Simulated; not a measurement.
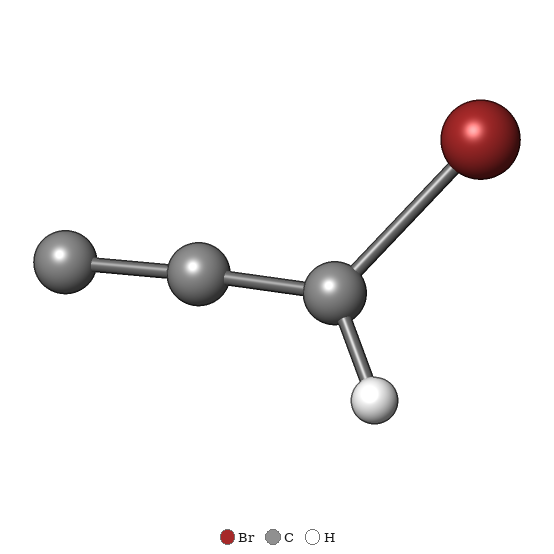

The picture shows a molecular structure as a ball-and-stick model.

The computed structure is the end point of a PBE0-D4/def2-TZVP optimisation. No frequency run is at hand to confirm it as a minimum.

> Which formula does it have?

C₃HBr, 5 atoms: 3 carbon, 1 hydrogen and 1 bromine.

> How many atoms are distinct by symmetry?

5: 1 Br, 1 C, 1 C, 1 C, 1 H.

> Give the symmetry (Schoenflies symbol).

Cs.

> Count the bonded pairs by element.

2 C–C, 1 C–Br, 1 C–H. Sticks follow a distance rule.

The parts below concern this one geometry. Atoms keep their numbers from picture to picture.

**Electronic properties**

No frequency run is at hand to confirm it as a minimum. Properties computed with RKS PBE0-D4/def2-TZVPP.

What does the calculation give?

- HOMO energy (Kohn–Sham orbital): −8.21 eV
- LUMO energy (Kohn–Sham orbital): −4.10 eV
- HOMO–LUMO gap: 4.11 eV

**Dipole moment**

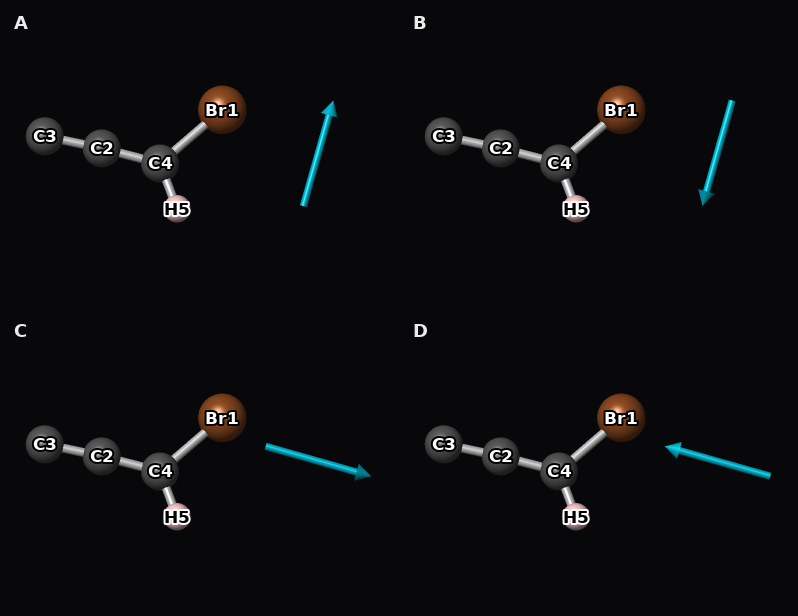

The same molecule four times, each with an arrow. No frequency run is at hand to confirm it as a minimum. Method: RKS PBE0-D4/def2-TZVP.

> Which arrow points along the dipole moment, from the negative to the positive end?

C. The dipole moment is 4.15 D; it points from the side of C3 to the side of Br1 (the outermost atoms at the two ends).

**Charges**

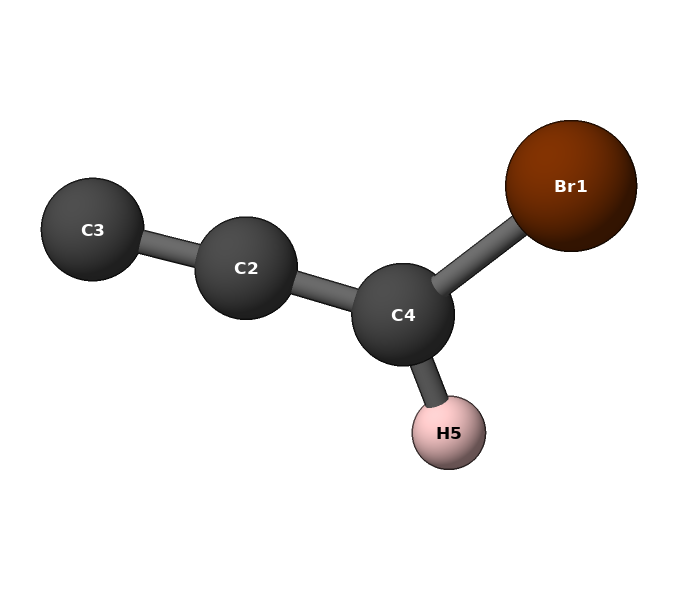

The questions are on Mulliken charges. No frequency run is at hand to confirm it as a minimum. Method: RKS PBE0-D4/def2-TZVP.

List the Mulliken charges.

```csv
atom,value (e)
Br1,0.08
C2,0.07
C3,−0.24
C4,−0.10
H5,0.19
```

Mulliken values depend strongly on the basis set and can even reverse the polarity of a bond.

Wall times with 5 atoms in the input: PBE0-D4/def2-TZVPP, 2.1 s; PBE0-D4/def2-TZVP, 20 s. They ran on 2 threads of Intel Xeon Platinum 8259CL. Launch command: `dft run in.yaml --threads 2 --pin off --events-out ev --progress --plain --max-ram 4352MiB`. Each time covers all that its run computed. The hosts were shared, and the program was a development build.
